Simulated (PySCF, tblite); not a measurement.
# GeF4: metal-cation adducts, NMR shifts

Aim: compute the metal-cation adducts, NMR shifts of GeF4 (`[F][Ge]([F])([F])[F]`).

Programs: tblite 0.8.0 and PySCF 2.14.0, with routines of our own; each step states its level. All values are computed. Atoms count from 0.

## 1. The starting structure

5 atoms, charge 0, multiplicity 1; geometry from: start built from the parent or by distance geometry.

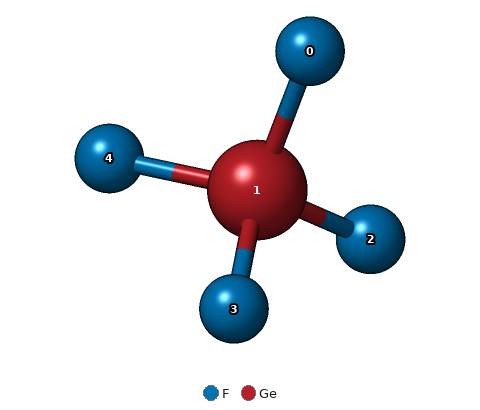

The starting geometry (fluorine blue, germanium red).

## 2. Relaxing the molecule with GFN2-xTB

What the job is given:

```
{"job": {"kind": "relax", "xc": "GFN2-xTB", "basis": "xTB"}, "charge": 0, "multiplicity": 1}
F      1.343600    -1.143800    -0.108200
Ge     0.009300     0.018000    -0.005400
F      0.640500     1.643500    -0.022900
F     -1.049300    -0.215300    -1.381800
F     -0.926900    -0.296700     1.484000
```

Run with:

```sh
$ OMP_NUM_THREADS=1 python redox_run.py task.json out
```

This one command runs all jobs of the session in turn.

What it wrote:

```text
step      E/eV     max force
  0    -571.11106    1.200
  1    -571.16742    1.053
  2    -571.23875    1.512
  3    -571.31370    0.312
  4    -571.32307    0.138
  5    -571.32392    0.051
  6    -571.32402    0.035
  7    -571.32423    0.055
  8    -571.32439    0.070
  9    -571.32462    0.058
 10    -571.32469    0.024
 11    -571.32470    0.006
```

The steps of the relaxation:

```tsv
step	energy from step 0 (eV)	largest force (eV/Å)
0	0.0000	1.2003
1	-0.0564	1.0526
2	-0.1277	1.5118
3	-0.2026	0.3119
4	-0.2120	0.1379
5	-0.2129	0.0506
6	-0.2130	0.0352
7	-0.2132	0.0550
8	-0.2133	0.0702
9	-0.2136	0.0583
10	-0.2136	0.0236
11	-0.2136	0.0062
```

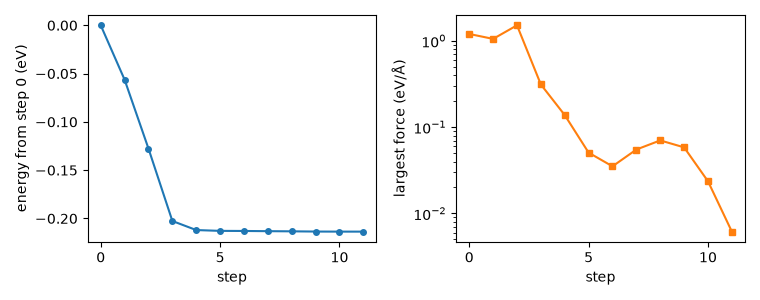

Energy and force, step by step.

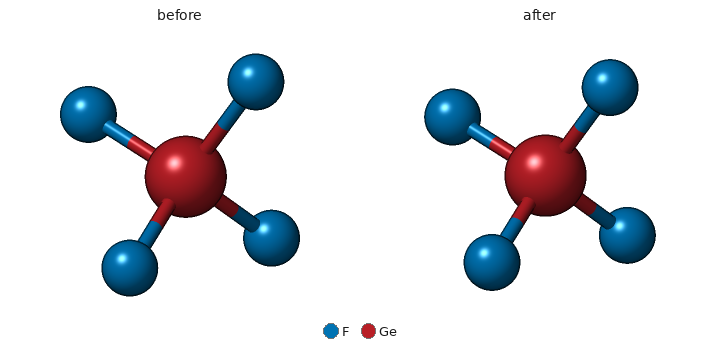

The geometry before (left) and after (right).

Distances of close pairs at the start and the end, largest changes first:

```tsv
bond	before (Å)	after (Å)	change (Å)
Ge1–F4	1.787	1.673	-0.114
F0–Ge1	1.772	1.673	-0.099
Ge1–F3	1.752	1.673	-0.079
Ge1–F2	1.744	1.673	-0.071
```

The next job starts from the end point, and lists it.

## 3. Vibrational analysis with GFN2-xTB

What the job is given:

```
{"job": {"kind": "ir", "xc": "GFN2-xTB", "basis": "xTB"}, "charge": 0, "multiplicity": 1}
F      1.275220    -1.082344    -0.094128
Ge     0.003327     0.001078    -0.007419
F      0.606682     1.561390    -0.007268
F     -1.007066    -0.205349    -1.324885
F     -0.860918    -0.269070     1.399331
```

What it wrote:

```text
mode    cm-1     km/mol
  1     131.3      0.00
  2     132.7      0.00
  3     184.7     52.50
  4     185.3     52.48
  5     185.6     52.49
  6     483.6      0.00
  7     581.7    129.38
  8     582.3    129.63
  9     582.5    129.68
ZPE 18.242  H(298)-E 38.265  G(298)-E -57.801 kJ/mol  S 322.21 J/(mol K)
```

Which atoms move in the most intense modes:

```tsv
cm⁻¹	km/mol	atoms
185	52.5	Ge1 24 %, F3 19 %, F2 19 %, F4 19 %
185	52.5	Ge1 24 %, F2 19 %, F4 19 %, F0 19 %
186	52.5	Ge1 24 %, F0 20 %, F3 19 %, F4 19 %
582	129.4	Ge1 27 %, F4 23 %, F3 20 %, F0 16 %
582	129.6	F0 34 %, Ge1 27 %, F3 26 %
582	129.7	F2 33 %, Ge1 27 %, F4 27 %
```

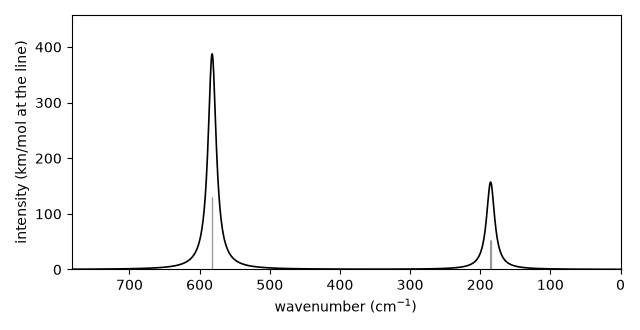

The infrared spectrum from these modes, unscaled. Lines are broadened to a width of 14 cm⁻¹ (Lorentzian).

## 4. Optimising the geometry at PBE0-D3(BJ)/def2-SVP

What the job is given:

```
{"job": {"xc": "PBE0", "basis": "def2-SVP", "d3": "d3bj", "grid": 1, "kind": "geom"}, "charge": 0, "multiplicity": 1}
F      1.275220    -1.082344    -0.094128
Ge     0.003327     0.001078    -0.007419
F      0.606682     1.561390    -0.007268
F     -1.007066    -0.205349    -1.324885
F     -0.860918    -0.269070     1.399331
```

What it wrote:

```text
step   0  E = -2475.29580326  max force = 0.017789
step   1  E = -2475.29447212  max force = 0.020909
step   2  E = -2475.29757531  max force = 0.001670
step   3  E = -2475.29760216  max force = 0.000260
step   4  E = -2475.29761838  max force = 0.000437
step   5  E = -2475.29762695  max force = 0.000172
optimisation converged
```

Run time: 20 s. Hardware: 1 thread of Intel Xeon Platinum 8259CL at 2.50GHz, shared host.

Along the way: (the energy doesn't fall at every step)

```tsv
step	energy from step 0 (eV)	largest force component (eV/Å)
0	0.0000	0.9147
1	0.0362	1.0752
2	-0.0482	0.0859
3	-0.0490	0.0134
4	-0.0494	0.0225
5	-0.0496	0.0088
```

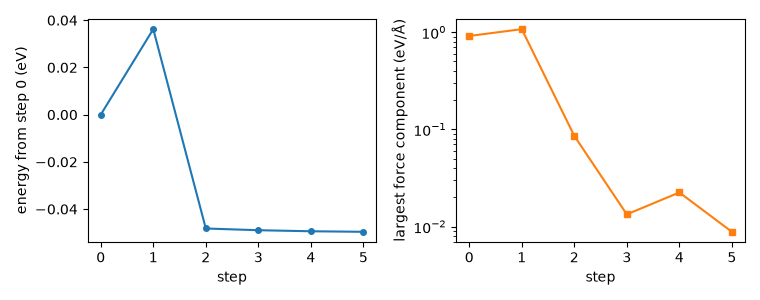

Energy and force, step by step.

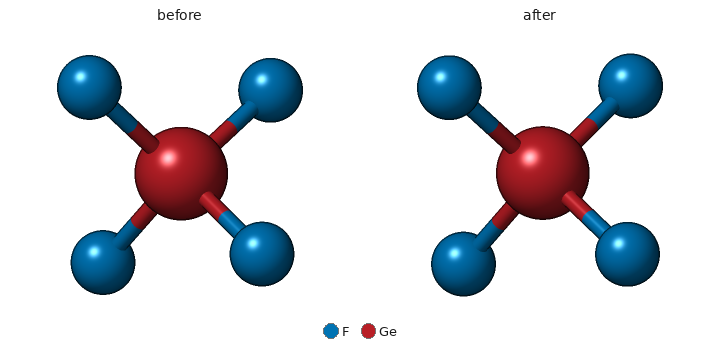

The geometry before (left) and after (right).

Distances of close pairs at the start and the end, largest changes first:

```tsv
bond	before (Å)	after (Å)	change (Å)
Ge1–F4	1.673	1.698	+0.025
F0–Ge1	1.673	1.698	+0.025
Ge1–F3	1.673	1.698	+0.025
Ge1–F2	1.673	1.698	+0.025
```

The next job starts from the end point, and lists it.

```tsv
at the end point	value
point group (found at 0.08 Å tolerance)	Td
rotational constants (GHz, main isotopes)	3.465, 3.457, 3.455
dipole moment (D)	0.00
```

## 5. Single point (GeF4): wB97X-D3(BJ)/def2-TZVP

Geometry: PBE0-D3(BJ)/def2-SVP.

What the job is given:

```
{"job": {"kind": "sp", "xc": "wB97X", "basis": "def2-TZVP", "d3": "d3bj", "grid": 2}, "charge": 0, "multiplicity": 1}
F      1.292605    -1.100700    -0.107211
Ge     0.003851     0.000811    -0.007449
F      0.615426     1.584525    -0.041589
F     -1.045635    -0.231446    -1.322237
F     -0.845538    -0.247588     1.441985
```

What it wrote:

```text
coarse grid: 28616 points
cycle   1  E = -2476.4768731440  dE = -2.586e-01  |g| = 1.211e+00  |ddm| = 2.111e+00
cycle   2  E = -2476.4373425189  dE =  3.953e-02  |g| = 1.472e+00  |ddm| = 1.219e+00
cycle   3  E = -2476.6790696506  dE = -2.417e-01  |g| = 4.674e-02  |ddm| = 5.837e-01
cycle   4  E = -2476.6794289699  dE = -3.593e-04  |g| = 1.041e-02  |ddm| = 3.802e-02
cycle   5  E = -2476.6794539943  dE = -2.502e-05  |g| = 4.703e-03  |ddm| = 1.269e-02
cycle   6  E = -2476.6794565971  dE = -2.603e-06  |g| = 1.037e-03  |ddm| = 2.688e-03
final grid: 59456 points
cycle   7  E = -2476.6792942123  dE = -5.578e-07  |g| = 8.762e-04  |ddm| = 1.335e-03
cycle   8  E = -2476.6792942275  dE = -1.521e-08  |g| = 7.961e-04  |ddm| = 6.038e-04
cycle   9  E = -2476.6792942642  dE = -3.669e-08  |g| = 4.091e-05  |ddm| = 2.654e-04
cycle  10  E = -2476.6792942645  dE = -2.819e-10  |g| = 3.230e-05  |ddm| = 4.821e-05
converged SCF energy = -2476.6792942645
```

Wall time 7 s (1 thread of Intel Xeon Platinum 8259CL at 2.50GHz, shared host); peak memory 0.64 GiB.

## 6. Relaxing the molecule with GFN2-xTB

This step treats AgGeF₄+, `[F][Ge]([F])([F])[F].[Ag+]`.

What the job is given:

```
{"job": {"kind": "relax", "xc": "GFN2-xTB", "basis": "xTB"}, "charge": 1, "multiplicity": 1}
F      1.308800    -1.106800    -0.112500
Ge    -0.006900     0.009500    -0.030500
F      0.632900     1.576900    -0.038400
F     -1.048100    -0.216800    -1.342800
F     -0.848800    -0.251400     1.453300
Ag     2.731000    -2.650400    -0.155800
```

What it wrote:

```text
step      E/eV     max force
  0    -664.02695    2.235
  1    -664.13051    1.536
  2    -664.25905    0.684
  3    -664.27820    0.494
  4    -664.31409    0.296
  5    -664.31868    0.167
  6    -664.31970    0.072
  7    -664.31995    0.065
  8    -664.32017    0.062
  9    -664.32040    0.062
 10    -664.32057    0.048
 11    -664.32068    0.049
 12    -664.32079    0.043
 13    -664.32090    0.049
 14    -664.32096    0.030
 15    -664.32098    0.012
 16    -664.32099    0.011
 17    -664.32101    0.018
 18    -664.32104    0.033
 19    -664.32109    0.044
 20    -664.32116    0.037
 21    -664.32119    0.015
 22    -664.32120    0.010
 23    -664.32121    0.011
 24    -664.32122    0.021
 25    -664.32126    0.036
 26    -664.32133    0.054
 27    -664.32144    0.062
 28    -664.32155    0.044
 29    -664.32161    0.016
 30    -664.32163    0.014
 31    -664.32164    0.013
 32    -664.32168    0.026
 33    -664.32173    0.036
 34    -664.32181    0.033
 35    -664.32185    0.016
 36    -664.32185    0.003
```

The steps of the relaxation: (not every step is listed)

```tsv
step	energy from step 0 (eV)	largest force (eV/Å)
0	0.0000	2.2353
1	-0.1036	1.5360
2	-0.2321	0.6838
3	-0.2512	0.4940
4	-0.2871	0.2964
5	-0.2917	0.1668
6	-0.2927	0.0721
7	-0.2930	0.0652
8	-0.2932	0.0624
10	-0.2936	0.0475
12	-0.2938	0.0430
14	-0.2940	0.0297
16	-0.2940	0.0112
18	-0.2941	0.0329
20	-0.2942	0.0372
22	-0.2942	0.0099
24	-0.2943	0.0206
26	-0.2944	0.0543
28	-0.2946	0.0443
30	-0.2947	0.0139
31	-0.2947	0.0135
32	-0.2947	0.0264
33	-0.2948	0.0362
34	-0.2949	0.0333
35	-0.2949	0.0162
36	-0.2949	0.0032
```

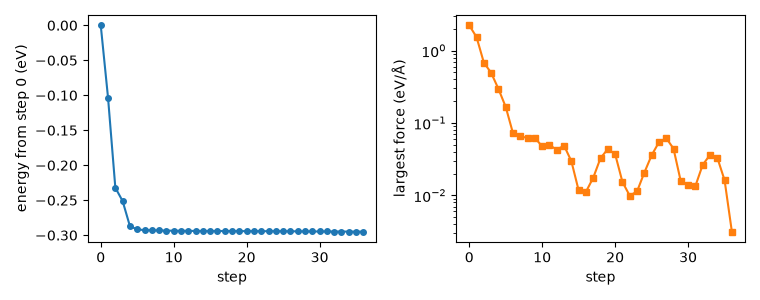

Energy and largest force along the relaxation.

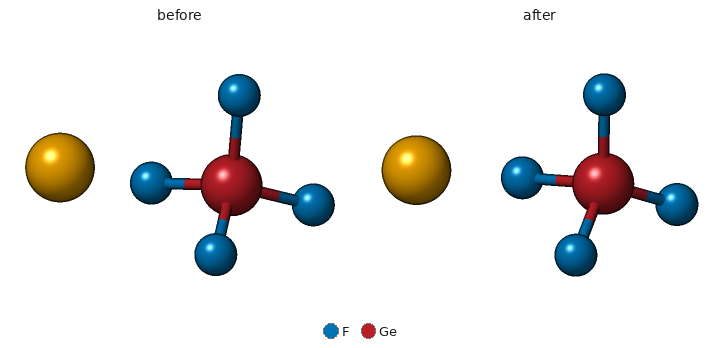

The geometry before (left) and after (right).

Close pairs (by a distance rule), those that changed most:

```tsv
bond	before (Å)	after (Å)	change (Å)
F0–Ag5	2.099	2.347	+0.248
Ge1–F4	1.726	1.662	-0.064
F0–Ge1	1.727	1.791	+0.064
Ge1–F2	1.693	1.662	-0.031
Ge1–F3	1.690	1.662	-0.029
```

The final coordinates are the input of the step that follows.

## 7. Infrared spectrum with GFN2-xTB

What the job is given:

```
{"job": {"kind": "ir", "xc": "GFN2-xTB", "basis": "xTB"}, "charge": 1, "multiplicity": 1}
F      1.175709    -1.107576    -0.083017
Ge    -0.131849     0.114052    -0.000389
F      0.717280     1.541428    -0.049596
F     -1.026186    -0.236811    -1.356012
F     -0.856285    -0.242767     1.451667
Ag     2.890324    -2.707410    -0.189284
```

What it wrote:

```text
mode    cm-1     km/mol
  1      30.1      0.75
  2      30.1      0.75
  3     102.1     13.27
  4     129.1      1.13
  5     129.1      1.13
  6     182.2     53.48
  7     182.2     53.47
  8     192.4     46.11
  9     391.7    148.93
 10     513.6     47.50
 11     612.7    113.44
 12     612.9    113.45
ZPE 18.591  H(298)-E 45.402  G(298)-E -75.916 kJ/mol  S 406.90 J/(mol K)
```

Which atoms move in the most intense modes:

```tsv
cm⁻¹	km/mol	atoms
102	13.3	Ag5 53 %, F3 12 %, F4 12 %, F2 12 %
182	53.5	F0 38 %, Ge1 20 %, F3 16 %, F2 14 %
182	53.5	F0 38 %, Ge1 20 %, F4 16 %, F2 14 %
192	46.1	Ge1 45 %, F3 15 %, F2 15 %, F4 15 %
392	148.9	F0 85 %
514	47.5	F2 30 %, F4 30 %, F3 30 %
613	113.4	F2 44 %, Ge1 28 %, F3 25 %
613	113.5	F4 45 %, Ge1 28 %, F3 23 %
```

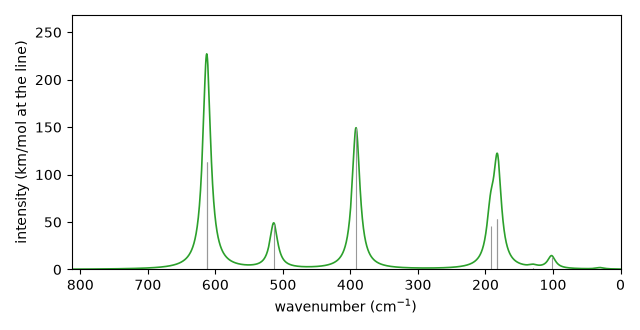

The infrared spectrum from these modes, unscaled. Lines are broadened to a width of 14 cm⁻¹ (Lorentzian).

## 8. Optimising the geometry at PBE0-D3(BJ)/def2-SVP

This step treats AgGeF4+, `[F][Ge]([F])([F])[F].[Ag+]`.

Settings changed since step 7:

```diff
@@ -1,2 +1,2 @@
-{"job": {"kind": "ir", "xc": "GFN2-xTB", "basis": "xTB"}, "charge": 1, "multiplicity": 1}
+{"job": {"xc": "PBE0", "basis": "def2-SVP", "d3": "d3bj", "grid": 1, "kind": "geom"}, "charge": 1, "multiplicity": 1}
 F      1.175709    -1.107576    -0.083017
```

What it wrote:

```text
step   0  E = -2621.97171745  max force = 0.025089
step   1  E = -2621.97267735  max force = 0.020657
step   2  E = -2621.97424072  max force = 0.002846
step   3  E = -2621.97431151  max force = 0.000768
step   4  E = -2621.97433151  max force = 0.000570
step   5  E = -2621.97435991  max force = 0.000960
step   6  E = -2621.97439506  max force = 0.001568
step   7  E = -2621.97444143  max force = 0.002118
step   8  E = -2621.97448955  max force = 0.001322
step   9  E = -2621.97452927  max force = 0.000144
step  10  E = -2621.97453123  max force = 0.000149
optimisation converged
```

Wall time 97 s (1 thread of Intel Xeon Platinum 8259CL at 2.50GHz, shared host); peak memory 0.59 GiB.

Relaxation path:

```tsv
step	energy from step 0 (eV)	largest force component (eV/Å)
0	0.0000	1.2901
1	-0.0261	1.0622
2	-0.0687	0.1463
3	-0.0706	0.0395
4	-0.0711	0.0293
5	-0.0719	0.0494
6	-0.0729	0.0806
7	-0.0741	0.1089
8	-0.0754	0.0680
9	-0.0765	0.0074
10	-0.0766	0.0077
```

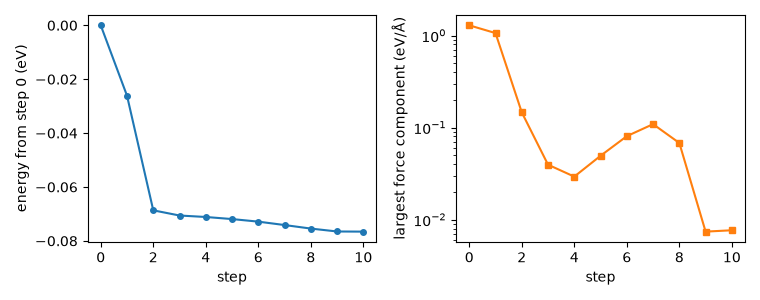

Energy and largest force along the relaxation.

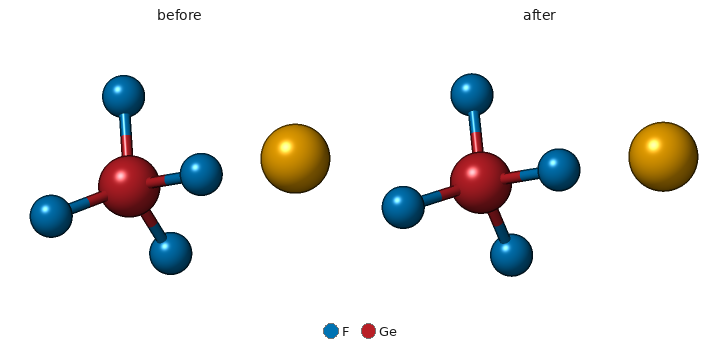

Before and after, at one scale.

Distances of close pairs at the start and the end, largest changes first:

```tsv
bond	before (Å)	after (Å)	change (Å)
F0–Ag5	2.347	2.268	-0.079
F0–Ge1	1.791	1.763	-0.029
Ge1–F3	1.662	1.685	+0.023
Ge1–F2	1.662	1.685	+0.023
Ge1–F4	1.662	1.685	+0.023
```

The end geometry stands in the next job.

```tsv
at the end point	value
rotational constants (GHz, main isotopes)	3.337, 0.448, 0.448
```

## 9. Single point (AgGeF₄+): wB97X-D3(BJ)/def2-TZVP

Geometry: PBE0-D3(BJ)/def2-SVP.

What the job is given:

```
{"job": {"kind": "sp", "xc": "wB97X", "basis": "def2-TZVP", "d3": "d3bj", "grid": 2}, "charge": 1, "multiplicity": 1}
F      1.217967    -1.098003    -0.163495
Ge    -0.091430     0.054366     0.090097
F      0.653465     1.563042     0.002823
F     -1.168475    -0.251769    -1.169080
F     -0.708645    -0.313361     1.613706
Ag     2.866378    -2.593861    -0.599870
```

What it wrote:

```text
coarse grid: 36824 points
cycle   1  E = -2622.2984158065  dE = -9.971e+00  |g| = 2.877e+00  |ddm| = 5.169e+00
cycle   2  E = -2618.7320177771  dE =  3.566e+00  |g| = 4.831e+00  |ddm| = 5.264e+00
cycle   3  E = -2623.3178784243  dE = -4.586e+00  |g| = 8.022e-01  |ddm| = 4.620e+00
cycle   4  E = -2623.4155814888  dE = -9.770e-02  |g| = 4.214e-01  |ddm| = 5.363e-01
cycle   5  E = -2623.4398935742  dE = -2.431e-02  |g| = 4.498e-02  |ddm| = 2.101e-01
cycle   6  E = -2623.4407321482  dE = -8.386e-04  |g| = 2.937e-02  |ddm| = 6.826e-02
cycle   7  E = -2623.4408822689  dE = -1.501e-04  |g| = 7.945e-03  |ddm| = 2.032e-02
cycle   8  E = -2623.4409276422  dE = -4.537e-05  |g| = 2.779e-03  |ddm| = 1.569e-02
cycle   9  E = -2623.4409382002  dE = -1.056e-05  |g| = 1.073e-03  |ddm| = 9.173e-03
cycle  10  E = -2623.4409401307  dE = -1.931e-06  |g| = 6.710e-04  |ddm| = 4.658e-03
final grid: 73896 points
cycle  11  E = -2623.4409820416  dE = -1.540e-06  |g| = 7.853e-04  |ddm| = 1.620e-03
cycle  12  E = -2623.4409820559  dE = -1.432e-08  |g| = 8.778e-04  |ddm| = 7.472e-04
cycle  13  E = -2623.4409821626  dE = -1.067e-07  |g| = 8.313e-05  |ddm| = 3.546e-04
cycle  14  E = -2623.4409821720  dE = -9.356e-09  |g| = 3.572e-05  |ddm| = 2.536e-04
converged SCF energy = -2623.4409821720
```

Run time: 17 s. Hardware: 1 thread of Intel Xeon Platinum 8259CL at 2.50GHz, shared host; peak memory 0.89 GiB.

## 10. Optimising the geometry with GFN2-xTB

This step treats CuGeF4+, `[F][Ge]([F])([F])[F].[Cu+]`.

What the job is given:

```
{"job": {"kind": "relax", "xc": "GFN2-xTB", "basis": "xTB"}, "charge": 1, "multiplicity": 1}
F      1.308800    -1.106800    -0.112500
Ge    -0.006900     0.009500    -0.030500
F      0.632900     1.576900    -0.038400
F     -1.048100    -0.216800    -1.342800
F     -0.848800    -0.251400     1.453300
Cu     2.637800    -2.550800    -0.153200
```

What it wrote:

```text
step      E/eV     max force
  0    -663.91430    2.269
  1    -663.99814    1.475
  2    -664.06425    0.338
  3    -664.07113    0.311
  4    -664.08953    0.298
  5    -664.09520    0.263
  6    -664.09811    0.105
  7    -664.09872    0.085
  8    -664.09922    0.084
  9    -664.09998    0.119
 10    -664.10087    0.129
 11    -664.10151    0.076
 12    -664.10184    0.062
 13    -664.10210    0.059
 14    -664.10235    0.058
 15    -664.10247    0.035
 16    -664.10251    0.013
 17    -664.10252    0.016
 18    -664.10254    0.019
 19    -664.10258    0.030
 20    -664.10263    0.032
 21    -664.10267    0.018
 22    -664.10268    0.012
 23    -664.10269    0.011
 24    -664.10271    0.019
 25    -664.10275    0.036
 26    -664.10284    0.056
 27    -664.10299    0.069
 28    -664.10315    0.056
 29    -664.10324    0.022
 30    -664.10326    0.008
```

The steps of the relaxation:

```tsv
step	energy from step 0 (eV)	largest force (eV/Å)
0	0.0000	2.2687
1	-0.0838	1.4747
2	-0.1499	0.3382
3	-0.1568	0.3111
4	-0.1752	0.2978
5	-0.1809	0.2633
6	-0.1838	0.1047
7	-0.1844	0.0852
8	-0.1849	0.0838
9	-0.1857	0.1191
10	-0.1866	0.1290
11	-0.1872	0.0762
12	-0.1875	0.0617
13	-0.1878	0.0593
14	-0.1880	0.0582
15	-0.1882	0.0348
16	-0.1882	0.0133
17	-0.1882	0.0160
18	-0.1882	0.0190
19	-0.1883	0.0296
20	-0.1883	0.0318
21	-0.1884	0.0181
22	-0.1884	0.0119
23	-0.1884	0.0108
24	-0.1884	0.0194
25	-0.1884	0.0357
26	-0.1885	0.0562
27	-0.1887	0.0685
28	-0.1889	0.0561
29	-0.1889	0.0221
30	-0.1890	0.0077
```

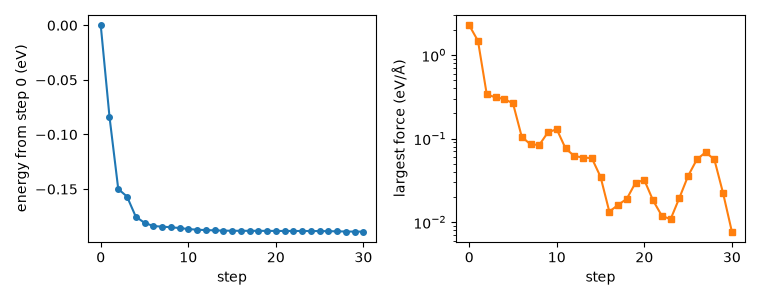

Energy and force, step by step.

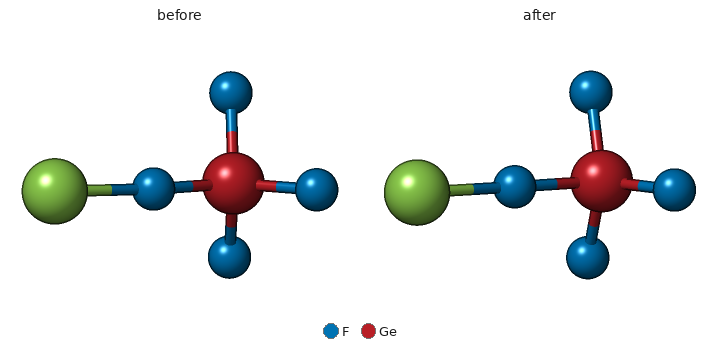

The geometry before (left) and after (right).

Close pairs (by a distance rule), those that changed most:

```tsv
bond	before (Å)	after (Å)	change (Å)
F0–Ge1	1.727	1.819	+0.092
F0–Cu5	1.963	2.040	+0.077
Ge1–F4	1.726	1.661	-0.065
Ge1–F2	1.693	1.660	-0.033
Ge1–F3	1.690	1.661	-0.030
```

The next job starts from the end point, and lists it.

[end of part 1 of 3]
